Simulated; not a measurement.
**What a change does: single-point calculation on Si₂H₅Br**

System: Si₂H₅Br, SMILES [SiH3][SiH2]Br.
Method of run A: RKS PBE0-D4/def2-TZVPP.

The geometry comes from this level: PBE0-D4/def2-TZVP. Text and figures count atoms from 1; the logs count them from 0 in places.

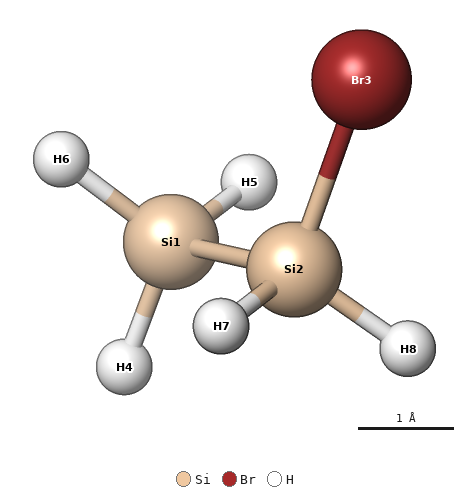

Figure 1. The input geometry (ball-and-stick view, seen at a tilt; atoms are numbered from 1 in the order of the input). Bond lengths as drawn: Br–Si 2.23 Å, H–Si 1.48 to 1.49 Å and Si–Si 2.34 Å.

**The input, run A**
```yaml
crystal:
  periodic: [false, false, false]
  atoms:
    - {symbol: Si, position_ang: [-0.689978, 0.902717, -0.398418]}
    - {symbol: Si, position_ang: [0.515824, -0.969414, 0.308822]}
    - {symbol: Br, position_ang: [2.500829, -0.280190, 1.059213]}
    - {symbol: H, position_ang: [-2.023513, 0.479592, -0.905718]}
    - {symbol: H, position_ang: [0.056167, 1.586166, -1.486038]}
    - {symbol: H, position_ang: [-0.870854, 1.834043, 0.744640]}
    - {symbol: H, position_ang: [-0.159838, -1.684177, 1.420867]}
    - {symbol: H, position_ang: [0.763463, -1.925937, -0.799269]}
basis:
  gaussian: {orbitals: def2-TZVPP}
hamiltonian: {xc: pbe0, dispersion: d4}
output: {orbitals: {seedname: orbitals}}
```

Hardware: 2 CPU threads, shared host.

**Output (run A)**
```
Functional definition: PBE0
  parameter a = 0.25
  parameter kappa = 0.804
  parameter beta = 0.06672455060314922
  exchange = (1 - a)*pbe_x(kappa = kappa, mu = beta*pi^2/3) + a*exact_x
  correlation = pbe_c(beta = beta)
1290 factors; their error is unknown
mean field evaluation 1: about -85868.8471 eV, gradient 1.2e1 eV
mean field evaluation 2: about -85869.1839 eV, gradient 5.5e0 eV
mean field evaluation 4: about -85869.2717 eV, gradient 5.9e-1 eV
mean field evaluation 8: about -85869.7349 eV, gradient 6.8e-2 eV
mean field -85869.73487169 eV, -3155.6545519379 hartree, gradient 3.7e-5 eV, S^2 0.000000; 0 other end points of the search recorded, 0 dependent functions left out
reference -85869.73490431 eV, -3155.6545531367 hartree; 34, 34 occupied and 168, 168 virtual orbitals, 1290 factors
Total energy: -85869.89244153 eV, -3155.6603425228 hartree
```

The input of run B differs as follows (lines with − go, lines with + come):
```diff
-  gaussian: {orbitals: def2-TZVPP}
+  gaussian: {orbitals: "def2-QZVPP.json"}
```

Predict how the results change.

The total energy of run B is 45.4 kcal/mol lower, which measures the change of settings and not a stability. The LUMO goes from −0.76 to −0.83 eV. The basis functions go from 202 to 379.

**Output (run B)**
```
Functional definition: PBE0
  parameter a = 0.25
  parameter kappa = 0.804
  parameter beta = 0.06672455060314922
  exchange = (1 - a)*pbe_x(kappa = kappa, mu = beta*pi^2/3) + a*exact_x
  correlation = pbe_c(beta = beta)
1627 factors; their error is unknown
mean field evaluation 1: about -85870.9515 eV, gradient 1.4e1 eV
mean field evaluation 2: about -85871.3316 eV, gradient 9.0e0 eV
mean field evaluation 4: about -85871.5146 eV, gradient 7.2e-1 eV
mean field evaluation 8: about -85871.7027 eV, gradient 2.2e-1 eV
mean field -85871.70274383 eV, -3155.7268699050 hartree, gradient 5.6e-5 eV, S^2 0.000000; 0 other end points of the search recorded, 0 dependent functions left out
reference -85871.70278399 eV, -3155.7268713808 hartree; 34, 34 occupied and 345, 345 virtual orbitals, 1627 factors
Total energy: -85871.86032121 eV, -3155.7326607668 hartree
```

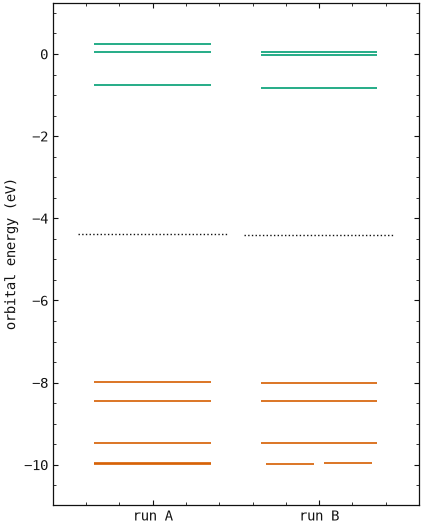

Figure 2. The five highest filled and three lowest empty orbital energies of the two runs; the dotted lines part filled from empty levels. The HOMO–LUMO gap is 7.24 eV in run A and 7.17 eV in run B.

**The two runs side by side**

```csv
quantity,run A,run B
outcome,converged,converged
total energy (hartree),−3155.660343,−3155.732661
HOMO (eV),−8.00,−8.00
LUMO (eV),−0.76,−0.83
basis functions,202,379
wall time (shared host),3.9 s,17 s
```
